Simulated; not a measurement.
## Run report: AcN₂, single-point calculation (part 1 of 2)

System: AcN₂ (3 atoms in the cell).
Method: DFT, PBEsol, plane waves, PAW, spin-polarised.

The structure was built on a prototype by a generator; it need not be a known phase. Figures and captions count atoms from 1; the log counts them from 0 in places.

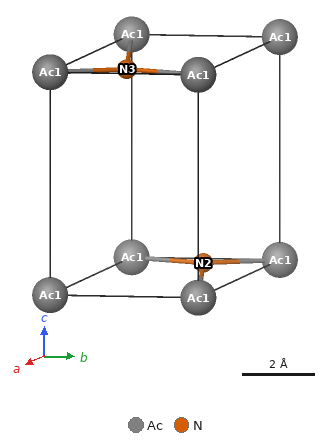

**Figure 1.** The structure as given in the input (ball-and-stick view of the cell of the calculation, seen at an oblique angle; atoms are numbered from 1 in the order of the input).

Input file
```yaml
crystal:
  lattice:
    - [4.164188181009, 0.0, 0.0]
    - [-2.082094090504, 3.606292750892, 0.0]
    - [0.0, 0.0, 6.5627292356]
  atoms:
    - { symbol: Ac, position: [0.0, 0.0, 0.0], spin: 0.2 }
    - { symbol: "N", position: [0.3333333333333, 0.6666666666667, 0.0393683537], spin: 0.2 }
    - { symbol: "N", position: [0.6666666666667, 0.3333333333333, 0.9606316463], spin: 0.2 }
basis:
  ecutwfc: "600 eV"
  ecutrho_ratio: 5
kpoints:
  mp_grid: { grid: [8, 8, 6] }
hamiltonian:
  xc: pbesol
scf:
  occupations: { method: gaussian, width: 0.05 }
output:
  forces: true
  stress: true
  write_density: true
  write_potential: true
  elf: true
  volumetric_format: npy
magnetization:
  spin_polarized: true
```

Launch command:
```bash
dft run input.yaml --threads 4 --pin off --max-ram 4096MiB --backend cpu --events-out ev --progress --plain --runs-dir out
```

Output
```
Engine: dft, aarch64-unknown-linux-gnu
Pseudopotentials: kind: paw
Pseudopotential: Ac, paw, valence charge 21, recommended cutoff 590 eV (normal), Ac.paw
Pseudopotential: N, paw, valence charge 5, recommended cutoff 420 eV (normal), N.paw
Functional definition: PBEsol
  exchange = pbesol_x
  correlation = pbesol_c
Crystal: 3 atoms, lattice volume = 98.554 Å³
Basis set: ecut = 600 eV, 3321 PW (Γ), exchange–correlation on 80×80×120 points (8 copies of the dense FFT grid, shifted against one another)
Bands: 20, of which v1, the nominal top of the filled ones, is band 16 counted from 1 (15 counted from 0)
Symmetry: 12 space group operations
Space group: P-3m1 (ITA 164), of the structure as read, at distance tolerance 4.6e-5 Å
Magnetic group: BNS 164.85 (UNI 1315), of the structure as read, at distance tolerance 4.6e-5 Å
k-points: 50 of 384
Non-local potential: Ac, projectors of the file, l = 0: 3, l = 1: 3, l = 2: 3, l = 3: 3
Non-local potential: N, projectors of the file, l = 0: 2, l = 1: 2, l = 2: 1
PAW form: soft (Blöchl's): semilocal exchange-correlation on the pseudo side does not see the compensation charge
PAW frozen core: Ac, regenerated for the run's functional, and the local potential with it (the file was generated under x = pbe(κ = 0.804, μ = 0.2195149727645171), c = pbe(β = 0.06672455060314922))
PAW frozen core: N, regenerated for the run's functional, and the local potential with it (the file was generated under x = pbe(κ = 0.804, μ = 0.2195149727645171), c = pbe(β = 0.06672455060314922))
PAW one-centre angular grid: Ac, 590 points (default); XC on 64 Gauss nodes
PAW one-centre angular grid: N, 110 points (default); XC on 64 Gauss nodes
Initial density: superposition of atomic densities (neutral atoms: chi_scale 0, normalization atom)
Starting moments: Σ|m| = 0.6 μB on 3 of 3 sites
Initial wavefunctions: pseudopotential atomic-orbital guess
Functional: x = pbesol(κ = 0.804, μ = 0.12345679012345678), c = pbesol(β = 0.046)
SCF iter   1: F=—  HF=-16609.883723 eV  |F-HF|=—  |Δ(HF+E_count)|=         —  Δρ=3.99e-2 (↑3.99e-2 ↓1.41e-2)  dr2=6.45e0  dr2_m=1.77e-1  M=1.129 μB ∫|m|=1.132 μB  β_m=0.30  ethr=3.10e-3  ⟨swp⟩=13.6  Hψ=14861  notcnv=0
Mixer restart at iter 1: flushing history
preconditioner: auto → Resta (q_TF=auto, 2.250 Å⁻¹)  ε∞=2.8  [insulator: Δε(μ)=0.074 eV  Ē_g=12.036 eV  σ=0.050 eV  W_gap=0.57  n_scr=22 (ndim 8)  ℏωp=16.3 eV  f_vac=0.315  D(μ)=1.34/eV (n_scr^D=2)  ε∞_Penn≈2.8]
spin=Collinear: Resta preconditioning applied to the charge; magnetization (m = ρ↑ − ρ↓) channel mixes plain (no charge-response kernel on spin).
SCF iter   2: F=—  HF=-16612.103918 eV  |F-HF|=—  |Δ(HF+E_count)|=    2.22e0  Δρ=2.33e-2 (↑2.33e-2 ↓9.41e-3)  dr2=3.02e0  dr2_m=8.03e-2  M=1.125 μB ∫|m|=1.128 μB  β_m=0.56  ethr=3.10e-3  ⟨swp⟩=2.8  Hψ=4094  notcnv=0  defer=50
SCF iter   3: F=—  HF=-16612.909114 eV  |F-HF|=—  |Δ(HF+E_count)|=   8.05e-1  Δρ=6.73e-3 (↑5.74e-3 ↓6.73e-3)  dr2=3.16e-1  dr2_m=1.79e-3  M=0.975 μB ∫|m|=0.992 μB  β_m=0.78  ethr=3.10e-3  ⟨swp⟩=4.0  Hψ=4089  notcnv=0  defer=50
SCF iter   4: F=—  HF=-16612.842879 eV  |F-HF|=—  |Δ(HF+E_count)|=   6.62e-2  Δρ=1.54e-3 (↑1.18e-3 ↓1.54e-3)  dr2=2.04e-2  dr2_m=3.78e-4  M=0.915 μB ∫|m|=0.942 μB  β_m=0.89  ethr=1.02e-3  ⟨swp⟩=3.5  Hψ=3784  notcnv=0  defer=42
SCF iter   5: F=—  HF=-16612.855709 eV  |F-HF|=—  |Δ(HF+E_count)|=   1.28e-2  Δρ=6.66e-4 (↑6.66e-4 ↓5.36e-4)  dr2=1.94e-3  dr2_m=1.31e-5  M=0.911 μB ∫|m|=0.935 μB  β_m=0.94  ethr=6.58e-5  ⟨swp⟩=2.8  Hψ=3164  notcnv=0  defer=42
SCF iter   6: F=—  HF=-16612.860724 eV  |F-HF|=—  |Δ(HF+E_count)|=   5.02e-3  Δρ=2.00e-4 (↑1.64e-4 ↓2.00e-4)  dr2=1.88e-4  dr2_m=1.73e-6  M=0.911 μB ∫|m|=0.934 μB  β_m=0.95  ethr=6.25e-6  ⟨swp⟩=3.4  Hψ=3478  notcnv=0  defer=42
SCF iter   7: F=—  HF=-16612.861417 eV  |F-HF|=—  |Δ(HF+E_count)|=   6.93e-4  Δρ=4.71e-5 (↑4.71e-5 ↓3.18e-5)  dr2=6.98e-6  dr2_m=2.55e-7  M=0.911 μB ∫|m|=0.933 μB  β_m=0.97  ethr=6.06e-7  ⟨swp⟩=2.4  Hψ=3402  notcnv=0  defer=42
SCF iter   8: F=—  HF=-16612.861491 eV  |F-HF|=—  |Δ(HF+E_count)|=   7.34e-5  Δρ=9.76e-6 (↑9.76e-6 ↓9.49e-6)  dr2=4.34e-7  dr2_m=1.73e-9  M=0.910 μB ∫|m|=0.933 μB  β_m=0.97  ethr=2.25e-8  ⟨swp⟩=3.0  Hψ=3616  notcnv=0  defer=42
SCF iter   9: F=—  HF=-16612.861494 eV  |F-HF|=—  |Δ(HF+E_count)|=   2.88e-6  Δρ=1.91e-6 (↑1.91e-6 ↓1.79e-6)  dr2=1.48e-8  dr2_m=4.28e-10  M=0.910 μB ∫|m|=0.933 μB  β_m=0.99  ethr=1.40e-9  ⟨swp⟩=3.3  Hψ=3866  notcnv=0  defer=42
SCF iter  10: F=-16612.861494 eV  HF=-16612.861494 eV  |F-HF|=3.82e-9  |Δ(HF+E_count)|=   1.04e-7  Δρ=4.67e-7 (↑3.88e-7 ↓4.67e-7)  dr2=8.78e-10  dr2_m=4.42e-12  M=0.910 μB ∫|m|=0.933 μB  ethr=4.77e-11  ⟨swp⟩=12.5  Hψ=17566  notcnv=0
SCF 1 converged in 10 iterations: F = -16612.861494 eV  dr2 = 8.78e-10
  greatest PAW one-centre occupation: 0.994 electrons in one spin orbital (limit 2), on the Ac atom at site 0 (counted from 0), in its partial waves of l = 2
```

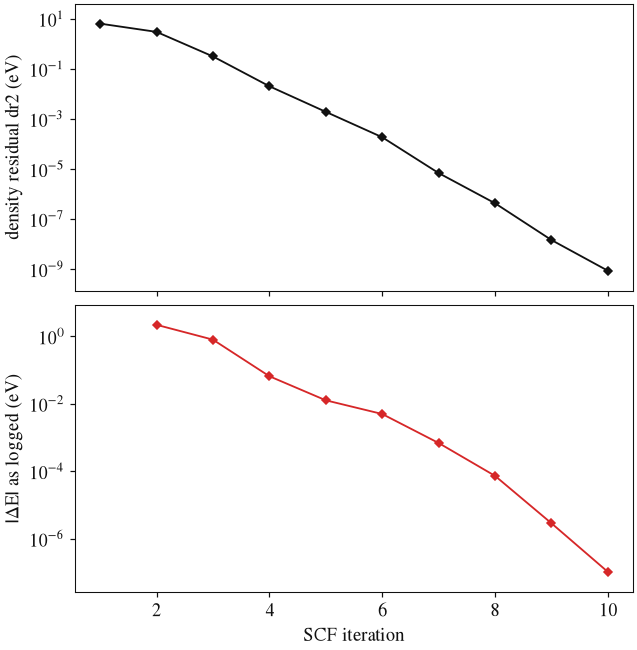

**Figure 2.** Convergence of the self-consistent field: density residual dr2 and size of the energy change against the SCF iteration. The residual falls at every step.

```
WARN: The input density's exchange-correlation potential varies sharply where the density is thin. Do not read a vacuum level from v_tot or v_xc, or from such a field of the output density. On a cell that repeats whose density bears no net charge and no dipole along the vacuum's axis use v_es (v_loc + v_h of the components); under efield.dipole_correction with no amplitude use v_es + v_field, which holds any external_charges[].barrier, or the levels of the report's work_function block, which leave it out; under a non-zero efield.amplitude the vacuum is tilted and has no level; on a cell that repeats and bears such a dipole with no correction it is tilted too, and efield.dipole_correction with no amplitude gives each side of its ramp a level where efield: is served; in a cell that repeats whose density bears a net charge (total_charge, or a fill off its count) it is curved and has none; of a slab under crystal.periodic whose density bears no net charge use v_es, which has a level on each side, short of where the two are joined; of another it falls or rises all the way out and has none; of a slab beside external_charges read slab_vacuum_level instead, which it has where they leave it neutral. The grid or the basis barely resolves most such structure, and the values can differ between equally converged runs; as a rule a tighter scf.convergence.dr2_threshold does not remove it. Where the density itself ripples (under the LDA too) a higher basis.ecutwfc lessens it. The files hold the spikes' plane waves up to the density's cutoff. Files: v_tot and the like, and their columns of v_z.tsv (output.write_potential); v_xc and the like, and their columns of v_comp_z.tsv (output.write_potential_components); where files of the output density stand in their place, no point of their own thin density is over the threshold below, and this is of outcome.potential() and, of a run that writes arrays (npy), the arrays of these names. Measured: with its Gaussian average of σ = 0.25 Å subtracted twice, the exchange-correlation potential is over 0.1 eV at 7434 of the grid points where the equally averaged density (valence and model cores) is under 1e-3 e/Å³, and 2.67 eV at the most among them, at an averaged density of 5.0e-4 e/Å³. See output.write_potential in the manual, Limitations
SCF converged after 10 iterations
Magnetization: 0.9104 μB (15.9552 up, 15.0448 down)
Absolute magnetization: 0.9327 μB (∫|ρ↑−ρ↓|, with the PAW one-centre terms)
Spin contamination: 0.0041 ħ² per cell (⟨S²⟩ above its minimum at these occupations)
Per-site moments (μB) at R_I (Å): [(0.044130615380595456, 0.9974405478783268), (0.3974786238721931, 0.9974405478783268), (0.3974786238721931, 0.9974405478783268)]
Free energy (F): -16612.861494 eV
Harris-Foulkes:  -16612.861494 eV  (|F-HF|=3.82e-9)
Internal energy: -16612.860002 eV  (E = F + TS)
E sigma→0 (E₀):  -16612.860748 eV
Entropy (-TS):   -0.001492 eV (-0.497 meV/atom)
Fermi energy:    4.545652 eV
--- Per-component energies (eV) ---
  E_band       = -789.027366
  E_kinetic    = 654.194468
  E_local      = -6377.249136  (includes V_loc(G=0)·N_el)
  E_nonlocal   = 729.862034
  E_hartree    = 2526.218728
  E_xc         = -731.454836
  E_vxc        = -373.943515  (∫ρ·V_xc dr)
  E_paw        = -11722.825254  (= ΣΔE_a)
  E_vpaw       = -474.329493  (= ΣTr[D̂ρ^β])
  E_aug_tail   = 0.000649  (compensation charges beyond the density's cutoff)
  E_ewald      = -1691.900661
  E_core_change = 0.294007  (= ΣΔE_core)
  E_smearing   = -0.001492  (= −TS)
  E_closure    = 0.000000  (closes the sum)
  Σ components = -16612.861494   (vs F -16612.861494, Δ=0.00e0)
--- Forces (eV/Å), atoms counted from 1 ---
  atom   1  Ac     0.00000000     0.00000000     0.00000000
  atom   2  N      0.00000000     0.00000000     0.26021950
  atom   3  N     -0.00000000    -0.00000000    -0.26021950
  max |Σ_I F_I| component: 0.00e0 eV/Å
--- Stress (GPa, compression-positive) ---
        1.113094      -0.000000      -0.000000
       -0.000000       1.113094       0.000000
       -0.000000       0.000000       0.235169
  P = ⅓ Tr σ = 0.8205 GPa (8.205 kbar)
--- Band table (eV; the first three rows and the last of 100) ---
  k-point 0 ↑: bands = ["-67.4560", "-67.4276", "-67.4276", "-67.3258", "-67.3258", "-28.6054", "-9.3952", "-8.9911", "-8.5512", "-8.5512", "-6.7759", "-0.1172", "-0.1172", "2.6573", "3.9879", "5.9973", "6.0445", "6.0445", "10.2833", "10.2833"]
  k-point 1 ↑: bands = ["-67.4560", "-67.4276", "-67.4276", "-67.3258", "-67.3258", "-28.6054", "-9.3951", "-8.9919", "-8.5512", "-8.5512", "-6.7759", "-0.1171", "-0.1171", "2.6414", "4.0259", "6.0442", "6.0442", "6.1410", "9.7024", "10.2677"]
  k-point 2 ↑: bands = ["-67.4560", "-67.4276", "-67.4276", "-67.3258", "-67.3258", "-28.6054", "-9.3949", "-8.9936", "-8.5511", "-8.5511", "-6.7759", "-0.1169", "-0.1169", "2.6122", "4.0953", "6.0436", "6.0436", "6.5912", "8.4322", "10.2376"]
  k-point 49 ↓: bands = ["-67.4431", "-67.4142", "-67.4142", "-67.3049", "-67.3049", "-28.4722", "-11.2724", "-10.5474", "-8.5808", "-5.4722", "-4.3242", "1.1910", "2.5886", "3.0552", "4.9546", "5.0331", "5.1683", "8.6110", "9.5654", "9.8557"]
```

File rho_z.tsv
```
# z_ang	rho[e/angstrom^3]	rho_spin[e/angstrom^3]
# format = dft-planar-average/11
# lattice	4.164188181	-0.000000000	0.000000000
# lattice	-2.082094091	3.606292751	0.000000000
# lattice	0.000000000	0.000000000	6.562729236
# sites	3
# site	89	0.000000000	0.000000000	0.000000000
# site	7	0.000000000	2.404195167	0.258363846
# site	7	2.082094091	1.202097584	6.304365390
0.000000	1.767905e0	5.372443e-2
0.109379	1.632527e0	5.222866e-2
0.218758	1.465537e0	4.809573e-2
0.328136	1.336227e0	4.175618e-2
0.437515	1.076407e0	3.389449e-2
0.546894	8.074052e-1	2.580266e-2
0.656273	6.167058e-1	1.842717e-2
0.765652	4.628839e-1	1.229300e-2
0.875031	3.377338e-1	7.782932e-3
0.984409	2.415663e-1	4.799073e-3
1.093788	1.703315e-1	2.890835e-3
1.203167	1.190692e-1	1.685361e-3
1.312546	8.305170e-2	9.383152e-4
1.421925	5.796186e-2	4.825261e-4
1.531303	4.062569e-2	2.108878e-4
1.640682	2.863540e-2	5.367809e-5
1.750061	2.036159e-2	-3.371983e-5
1.859440	1.458282e-2	-7.921356e-5
1.968819	1.054677e-2	-9.955367e-5
2.078198	7.681371e-3	-1.053307e-4
2.187576	5.659105e-3	-1.031294e-4
2.296955	4.195141e-3	-9.701783e-5
2.406334	3.151059e-3	-8.912625e-5
```

The run behind this (3 atoms in its input) took 16 s (wall time) on 4 threads of Arm Neoverse N1, with a peak memory of 0.78 GiB. The host was shared, so the time is rough. The program was a development build.
